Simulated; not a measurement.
# CH4Mg (SMILES [CH3][MgH]): what the fields show

```yaml
atoms:
  - { symbol: C, position_ang: [0.1876, -0.5609, 1.1560] }
  - { symbol: Mg, position_ang: [-0.9258, 0.4460, -0.2971] }
  - { symbol: H, position_ang: [1.1277, -0.9476, 0.7508] }
  - { symbol: H, position_ang: [-1.8335, 1.2665, -1.4818] }
  - { symbol: H, position_ang: [0.4439, 0.0924, 1.9956] }
  - { symbol: H, position_ang: [-0.3602, -1.4140, 1.5678] }
```

Geometry: B3LYP-D4/def2-TZVP.

Theory: isolated molecule in a Gaussian basis; Kohn-Sham density functional theory, functional PBE0.

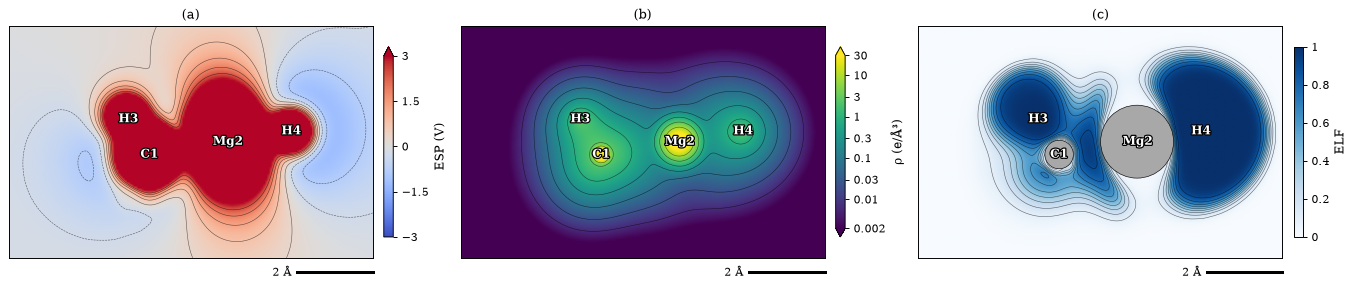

Figure 1. (a) molecular electrostatic potential; (b) total electron density; (c) electron localisation function on the plane of atoms Mg2, C1 and H3. Grey discs cover the atomic cores in the ELF map.

Describe what can be read from this map.

Answer. Atoms in the plane: C, Mg and H.
C–Mg (2.09 Å): ρ at the midpoint is about 0.49 e/Å³; the ELF peaks at about 0.95 in the valence shell of C, 0.8 Å from its nucleus, and is about 0.75 at the midpoint.
C–H (1.09 Å): the density is about 1.9 e/Å³ at the midpoint; the ELF climbs to about 1 towards the hydrogen, as it does in any bond to H; an ordinary covalent bond to hydrogen.
Mg–H (1.70 Å): ρ is about 0.37 e/Å³ halfway; the ELF climbs to about 1 towards the hydrogen.
In this plane, outside the dense part of the molecule, the potential is most negative (−1.2 V) near H4.

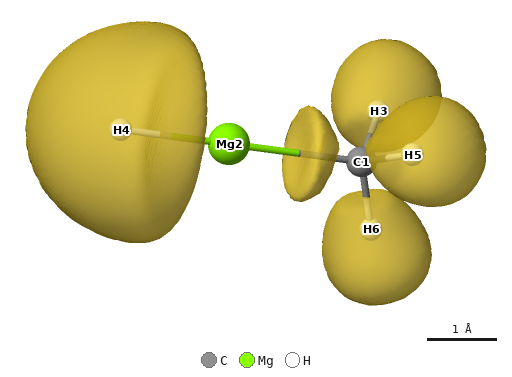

Figure 2. Isosurface of the ELF at 0.85 (yellow), seen at a tilt. Core shells and regions of very low density are left out.

What do the ELF domains correspond to?

Answer. The ELF exceeds this value in four regions around hydrogen nuclei and one lobe of the valence shell of C pointing towards Mg.

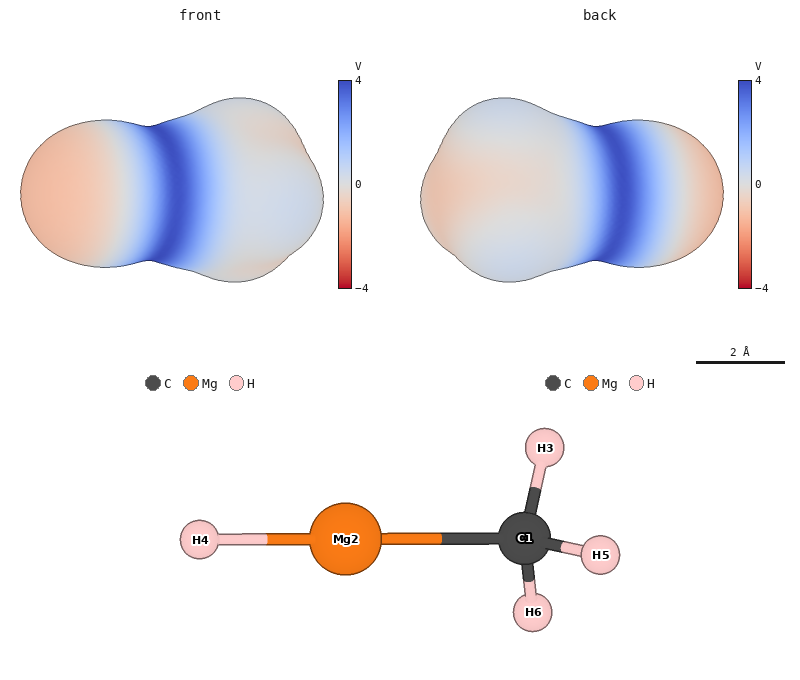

Figure 3. The electrostatic potential painted on the density surface at 0.002 e/bohr³, seen from the front and from behind; the colour scale runs from red (negative) to blue (positive). The bare structure is drawn below in the same view.

Where is the surface potential most negative and most positive?

Answer. The most negative region (about −1.2 V, or −28 kcal/mol for a unit charge) lies over H4, the most positive (about +3.9 V, or +90 kcal/mol for a unit charge) over Mg2.

How polar is the molecule by this calculation?

Answer. Its dipole moment is 0.42 D.

Time and hardware: the run behind this (6 atoms in its input) took 2 s of wall time on one thread of Arm Neoverse V2. The command was `dft run input.yaml --threads 1 --pin off --max-ram 2610MiB --events-out events.jsonl --progress --plain --runs-dir runs`. The host was shared with other jobs. The program was a development build.
